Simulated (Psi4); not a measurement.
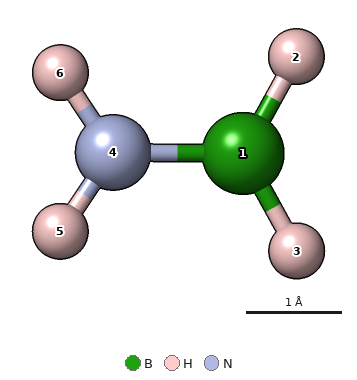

Figure 1. The structure as given in the input (ball-and-stick view, seen on its broad side; atoms are numbered from 1 in the order of the input). Bond lengths as drawn: B–H 1.17 Å, B–N 1.38 Å and H–N 1.01 Å.

# Run report: BNH4, property calculation

The run: property calculation of BNH4 (BH2(NH2)). Method and program: HF/6-311+G**, RHF, dispersion D3(BJ), ddCOSMO solvent carbon tetrachloride (Psi4 1.11).

Some settings of this run were made unusual or wrong on purpose. The geometry comes from this level: GFN2-xTB.

## Log
```
Psi4 1.11 release

  PCM or DDX continuum solvation does not make use of molecular symmetry: further calculations in C1 point group.

   => Loading Basis Set <=

    Name: 6-311+G**
    Role: ORBITAL
    Keyword: BASIS

   => HF-D3(BJ): Empirical Dispersion <=

        s6 =       1.000000
        s8 =       0.917100
        a1 =       0.338500
        a2 =       2.883000

         ---------------------------------------------------------
                                   SCF
                              RHF Reference
                        1 Threads,   1525 MiB Core
         ---------------------------------------------------------

  ==> Geometry <==

    Molecular point group: c1
    Full point group: C1

    Geometry (in Bohr), charge = 0, multiplicity = 1:

       Center              X                  Y                   Z               Mass
    ------------   -----------------  -----------------  -----------------  -----------------
         B            0.715709406557     1.243617359647     0.007793843597    11.009305360000
         H            2.583061176557     1.393189189647     1.186586103597     1.007825032230
         H           -0.079014913443     2.947526719647    -1.159603366403     1.007825032230
         N           -0.583174953443    -1.012469970353    -0.006416896403    14.003074004430
         H           -2.196830983443    -1.299443770353    -0.972425996403     1.007825032230
         H           -0.022663283443    -2.558719470353     0.949463273597     1.007825032230

  Running in c1 symmetry.

  Rotational constants: A =      4.77598  B =      0.93445  C =      0.78154 [cm^-1]
  Rotational constants: A = 143180.23248  B =  28014.11977  C =  23429.92233 [MHz]
  Nuclear repulsion =   32.535476553019080

  Charge       = 0
  Multiplicity = 1
  Electrons    = 16
  Nalpha       = 8
  Nbeta        = 8

  ==> Algorithm <==

  SCF Algorithm Type is DIRECT.
  DIIS enabled.
  MOM disabled.
  Fractional occupation disabled.
  Guess Type is SAD.
  Energy threshold   = 1.00e-06
  Density threshold  = 1.00e-06
  Integral threshold = 1.00e-04

  ==> Primary Basis <==

  Basis Set: 6-311+G**
    Blend: 6-311+G**
    Number of shells: 36
    Number of basis functions: 68
    Number of Cartesian functions: 70
    Spherical Harmonics?: true
    Max angular momentum: 2

   => Loading Basis Set <=

    Name: (6-311+G** AUX)
    Role: JKFIT
    Keyword: DF_BASIS_SCF

  +----------------------------------------------------------------+
  |                                                                |
  |                        888      888 Y8b    d8Y                 |
  |                        888      888  Y8b  d8Y                  |
  |                        888      888   Y8888Y                   |
  |                    .d88888  .d88888    Y88Y                    |
  |                   d88  888 d88  888    d88b                    |
  |                   888  888 888  888   d8888b                   |
  |                   Y88b 888 Y88b 888  d8Y  Y8b                  |
  |                     Y88888   Y88888 d8Y    Y8b                 |
  |                                                                |
  |                              |
  |                         Version: 0.7.0                         |
  |                                                                |
  +----------------------------------------------------------------+
    enable_fmm              = True
    eta                     = 0.1
    fmm_local_lmax          = 6
    fmm_multipole_lmax      = 9
    incore                  = False
    jacobi_n_diis           = 20
    lmax                    = 9
    logfile                 =
    maxiter                 = 100
    n_lebedev               = 302
    n_proc                  = 1
    shift                   = -1.0
    solvent_kappa           = 0.0
    solvent_epsilon         = 2.228
    solvent_epsilon_optical = 2.129
    tol                     = 1e-08

    DDX numerical integration setup:

    dft_block_scheme     = ATOMIC
    dft_nuclear_scheme   = BECKE
    dft_pruning_scheme   = ROBUST
    dft_radial_points    = 35
    dft_radial_scheme    = BECKE
    dft_spherical_points = 110

    Cavity sphere setup (in Angstrom):

    Charge       X            Y            Z          Radius
    ------   ----------   ----------   ----------   ----------
      5.00     0.378737     0.658094     0.004124     2.245650
      1.00     1.366897     0.737244     0.627914     1.587300
      1.00    -0.041813     1.559764    -0.613636     1.587300
      7.00    -0.308603    -0.535776    -0.003396     2.013000
      1.00    -1.162513    -0.687636    -0.514586     1.587300
      1.00    -0.011993    -1.354016     0.502434     1.587300

    Cavity sphere setup (in Bohr):

    Charge       X            Y            Z          Radius
    ------   ----------   ----------   ----------   ----------
      5.00     0.715709     1.243617     0.007794     4.243663
      1.00     2.583061     1.393189     1.186586     2.999562
      1.00    -0.079015     2.947527    -1.159603     2.999562
      7.00    -0.583175    -1.012470    -0.006417     3.804019
      1.00    -2.196831    -1.299444    -0.972426     2.999562
      1.00    -0.022663    -2.558719     0.949463     2.999562

  Starting with a DF guess...

  ==> Integral Setup <==

  DFHelper Memory: AOs need 0.013 GiB; user supplied 1.118 GiB.
  SCF_SUBTYPE=INCORE selected. In-core MEM_DF algorithm will be used.
  Using in-core AOs.

  ==> MemDFJK: Density-Fitted J/K Matrices <==

    J tasked:                   Yes
    K tasked:                   Yes
    wK tasked:                   No
    Memory [MiB]:              1144
    Algorithm:                 Core
    Schwarz Cutoff:           1E-04
    Mask sparsity (%):       2.8114
    Fitting Condition:        1E-10

   => Auxiliary Basis Set <=

  Basis Set: (6-311+G** AUX)
    Blend: HEAVY-AUG-CC-PVTZ-JKFIT
    Number of shells: 100
    Number of basis functions: 328
    Number of Cartesian functions: 402
    Spherical Harmonics?: true
    Max angular momentum: 4

  Minimum eigenvalue in the overlap matrix is 2.1083606693E-03.
  Reciprocal condition number of the overlap matrix is 2.9721881079E-04.
    Using symmetric orthogonalization.

  ==> Pre-Iterations <==

  SCF Guess: Superposition of Atomic Densities via on-the-fly atomic UHF (no occupation information).

   -------------------------
    Irrep   Nso     Nmo
   -------------------------
     A         68      68
   -------------------------
    Total      68      68
   -------------------------

  ==> Iterations <==

                           Total Energy        Delta E     RMS |[F,P]|

   @DF-RHF iter SAD:   -80.72103268631191   -8.07210e+01   0.00000e+00
   @DF-RHF iter   1:   -81.45287335990058   -7.31841e-01   6.43066e-03 ADIIS/DIIS
   @DF-RHF iter   2:   -81.51935650761281   -6.64831e-02   3.42873e-03 ADIIS/DIIS
   @DF-RHF iter   3:   -81.54103693880236   -2.16804e-02   4.71657e-04 ADIIS/DIIS
   @DF-RHF iter   4:   -81.54171925724576   -6.82318e-04   1.03791e-04 ADIIS/DIIS
   @DF-RHF iter   5:   -81.54175847315264   -3.92159e-05   1.74614e-05 DIIS
   @DF-RHF iter   6:   -81.54176040920973   -1.93606e-06   4.22589e-06 DIIS
   @DF-RHF iter   7:   -81.54176054108662   -1.31877e-07   1.02257e-06 DIIS
   @DF-RHF iter   8:   -81.54176055002539   -8.93877e-09   2.37039e-07 DIIS

  DF guess converged.

  ==> DirectJK: Integral-Direct J/K Matrices <==

    J tasked:                  Yes
    K tasked:                  Yes
    wK tasked:                  No
    Integrals threads:           1
    Screening Type:           CSAM
    Screening Cutoff:        1E-04
    Incremental Fock:           No

   @RHF iter   9:   -81.54170576109284   -8.15417e+01   9.78140e-05 DIIS
   @RHF iter  10:   -81.54171198186542   -6.22077e-06   4.46337e-06 DIIS
   @RHF iter  11:   -81.54171204111506   -5.92496e-08   5.45030e-07 DIIS
  Energy and wave function converged.

  ==> Post-Iterations <==

    Orbital Energies [Eh]
    ---------------------

    Doubly Occupied:

       1A    -15.556198     2A     -7.580534     3A     -1.163282
       4A     -0.723701     5A     -0.683967     6A     -0.561511
       7A     -0.470249     8A     -0.439933

    Virtual:

       9A      0.055480    10A      0.061762    11A      0.063762
      12A      0.096257    13A      0.162860    14A      0.170177
      15A      0.196697    16A      0.233811    17A      0.242435
      18A      0.259126    19A      0.290330    20A      0.314301
      21A      0.368311    22A      0.381898    23A      0.552439
      24A      0.560015    25A      0.566083    26A      0.641356
      27A      0.700659    28A      0.731031    29A      0.823358
      30A      0.911277    31A      0.948082    32A      0.980131
      33A      1.022705    34A      1.128869    35A      1.132615
      36A      1.216192    37A      1.308561    38A      1.405079
      39A      1.440192    40A      1.612340    41A      1.853802
      42A      1.860813    43A      1.907968    44A      1.960982
      45A      2.000368    46A      2.031395    47A      2.221323
      48A      2.283280    49A      2.286467    50A      2.359585
      51A      2.444844    52A      2.485614    53A      2.766220
      54A      2.778759    55A      2.802903    56A      2.881015
      57A      2.973964    58A      3.033376    59A      3.119539
      60A      3.133484    61A      3.218467    62A      3.395085
      63A      3.703308    64A      4.317969    65A      5.183461
      66A      5.254192    67A     15.583439    68A     37.041937

    Final Occupation by Irrep:
              A
    DOCC [     8 ]
    NA   [     8 ]
    NB   [     8 ]

  @RHF Final Energy:   -81.54171204111506

   => Energetics <=

    Nuclear Repulsion Energy =             32.5354765530190804
    One-Electron Energy =                -173.7612588417397603
    Two-Electron Energy =                  59.7075440580018153
    DD Solvation Energy =                 -0.0018651210097898
    Total Energy =                        -81.5417120411150620

Computation Completed

Properties will be evaluated at   0.000000,   0.000000,   0.000000 [a0]

Properties computed using the SCF density matrix

 Multipole Moments:

 ------------------------------------------------------------------------------------
     Multipole            Electronic (a.u.)      Nuclear  (a.u.)        Total (a.u.)
 ------------------------------------------------------------------------------------

 L = 1.  Multiply by 2.5417464519 to convert [e a0] to [Debye]
 Dipole X            :         -0.1435818           -0.2191256           -0.3627074
 Dipole Y            :         -0.2419072           -0.3866503           -0.6285575
 Dipole Z            :         -0.0021310           -0.0019290           -0.0040601
 Magnitude           :                                                    0.7257118

 ------------------------------------------------------------------------------------

	total time  =          5 seconds =       0.08 minutes

Properties will be evaluated at   0.000000,   0.000000,   0.000000 [a0]

Properties computed using the HF-D3BJ2B density matrix

 Multipole Moments:

 ------------------------------------------------------------------------------------
     Multipole            Electronic (a.u.)      Nuclear  (a.u.)        Total (a.u.)
 ------------------------------------------------------------------------------------

 L = 1.  Multiply by 2.5417464519 to convert [e a0] to [Debye]
 Dipole X            :         -0.1435818           -0.2191256           -0.3627074
 Dipole Y            :         -0.2419072           -0.3866503           -0.6285575
 Dipole Z            :         -0.0021310           -0.0019290           -0.0040601
 Magnitude           :                                                    0.7257118

 L = 2.  Multiply by 1.3450342976 to convert [e a0^2] to [Debye ang]
 Quadrupole XX       :        -26.6411694           16.4468794          -10.1942901
 Quadrupole XY       :        -14.6226836           14.8619148            0.2392311
 Quadrupole XZ       :         -4.7936044            5.3254739            0.5318695
 Quadrupole YY       :        -43.6768095           33.7730781           -9.9037314
 Quadrupole YZ       :          2.5361955           -2.8366790           -0.3004835
 Quadrupole ZZ       :        -15.2551365            4.6003513          -10.6547852
 Traceless XX        :          1.8832024           -1.8265569            0.0566455
 Traceless YY        :        -15.1524377           15.4996418            0.3472042
 Traceless ZZ        :         13.2692353          -13.6730849           -0.4038496

 ------------------------------------------------------------------------------------
  ==> Computing MBIS Charges <==

  Electron Count from Grid (Expected Number): 16.00000 (16.00000)
  Difference:  0.00000

  MBIS Charges: (a.u.)
   Center  Symbol  Z      Pop.       Charge
      1       B    5    4.183638    0.816362
      2       H    1    1.253603   -0.253603
      3       H    1    1.253333   -0.253333
      4       N    7    8.175846   -1.175846
      5       H    1    0.566767    0.433233
      6       H    1    0.566817    0.433183

  MBIS Dipoles: [e a0]
   Center  Symbol  Z        X           Y           Z
      1       B    5   -0.037326   -0.064477   -0.000387
      2       H    1    0.100428   -0.010193    0.069976
      3       H    1   -0.058133    0.082844   -0.069690
      4       N    7   -0.029843   -0.051512   -0.000615
      5       H    1   -0.021300   -0.000730   -0.013935
      6       H    1    0.010077   -0.018864    0.013835

  MBIS Quadrupoles: [e a0^2]
   Center  Symbol  Z      XX        XY        XZ        YY        YZ        ZZ
      1       B    5   -3.0250   -0.0803   -0.1053   -3.1196    0.0591   -2.9125
      2       H    1   -0.9261    0.0109    0.0076   -0.9382    0.0050   -0.9408
      3       H    1   -0.9442    0.0003   -0.0006   -0.9189   -0.0090   -0.9404
      4       N    7   -5.8347   -0.0444    0.0721   -5.8845   -0.0421   -5.8539
      5       H    1   -0.2451    0.0003    0.0027   -0.2345   -0.0054   -0.2454
      6       H    1   -0.2374    0.0047    0.0061   -0.2422    0.0005   -0.2453

  MBIS Octupoles: [e a0^3]
   Center  Symbol  Z      XXX       XXY       XXZ       XYY       XYZ       XZZ       YYY       YYZ       YZZ       ZZZ
      1       B    5   -0.1238   -0.0401   -0.1133    0.0316   -0.0653   -0.0167   -0.1224    0.1118   -0.0259   -0.0015
      2       H    1    0.0655   -0.0043    0.0309    0.0372   -0.0088    0.0283   -0.0667    0.0448   -0.0255    0.0459
      3       H    1   -0.0942    0.0006   -0.0492   -0.0163   -0.0015   -0.0362    0.0549   -0.0267    0.0119   -0.0467
      4       N    7    0.1218   -0.0733    0.0976   -0.2927    0.0559    0.0521   -0.2213   -0.1017    0.0884   -0.0000
      5       H    1   -0.0092    0.0009   -0.0029   -0.0047    0.0008   -0.0035    0.0029   -0.0035    0.0019   -0.0074
      6       H    1    0.0089   -0.0025    0.0040    0.0014   -0.0001    0.0035   -0.0077    0.0024   -0.0021    0.0074

  MBIS Radial Moments:
   Center  Symbol  Z      [a0^2]      [a0^3]      [a0^4]
      1       B    5    9.057113   23.971800   77.526802
      2       H    1    2.805037    6.002493   15.470299
      3       H    1    2.803484    5.997906   15.455329
      4       N    7   17.573015   40.791980   114.567543
      5       H    1    0.724942    1.169529    2.267778
      6       H    1    0.724887    1.169349    2.267265

  MBIS Valence Widths: [a0]
   Center  Symbol  Z     Width
      1       B    5    0.551728
      2       H    1    0.434955
      3       H    1    0.434891
      4       N    7    0.476490
      5       H    1    0.329170
      6       H    1    0.329143

  MBIS Valence Charges: (a.u.)
   Center  Symbol  Z     Charge
      1       B    5   -2.473373
      2       H    1   -1.253603
      3       H    1   -1.253333
      4       N    7   -6.532747
      5       H    1   -0.566767
      6       H    1   -0.566817
```

## Standard output
```
E = -81.541712041
```

This output came from the following input.

## Input file (job.py)
```python
import psi4

psi4.set_memory('1600 MB')
psi4.set_num_threads(1)
psi4.set_output_file('psi4.out', False)

m = psi4.geometry("""
B      0.64619185     1.12467050     0.00689750
H      2.51354362     1.27424233     1.18568976
H     -0.14853247     2.82857986    -1.16049971
N     -0.65269251    -1.13141683    -0.00731324
H     -2.26634854    -1.41839063    -0.97332234
H     -0.09218084    -2.67766633     0.94856693
units bohr
symmetry c1
""")

psi4.set_options({
    'basis': '6-311+G**',
    'reference': 'rhf',
    'scf_type': 'direct',
    'ints_tolerance': 0.0001,
    'maxiter': 50,
    'ddx': True,
    'ddx_model': 'cosmo',
    'ddx_solvent': 'carbontetrachloride',
    'ddx_radii_set': 'uff',
})

E, wfn = psi4.energy("hf-d3bj2b", return_wfn=True)
psi4.oeprop(wfn, "MBIS_CHARGES", "DIPOLE", "QUADRUPOLE", title="HF-D3BJ2B")
print('E =', round(E, 9))
```

Launch command:
```bash
python job.py
```

## Outcome

```json
{"quantity": "outcome", "value": "converged"}
{"quantity": "total energy", "value": "−81.541712 hartree"}
{"quantity": "dispersion energy", "value": "−0.021609 hartree"}
{"quantity": "solvation energy", "value": "−0.001865 hartree"}
{"quantity": "basis functions", "value": "68"}
{"quantity": "HOMO", "value": "−11.97 eV"}
{"quantity": "LUMO", "value": "1.51 eV"}
{"quantity": "dipole moment", "value": "1.84 D"}
{"quantity": "hardware", "value": "1 thread of Intel Xeon @ 2.90GHz (Ice Lake), 64 GiB of memory available, shared host"}
{"quantity": "wall time", "value": "11 s"}
{"quantity": "peak memory", "value": "0.26 GiB"}
```

Some settings of this run were drawn to be unusual or wrong (ints_tolerance set to 0.0001; scf_type set to direct (from pk); maxiter set to 50). It converged; results that depend on the unusual settings are not reference values.
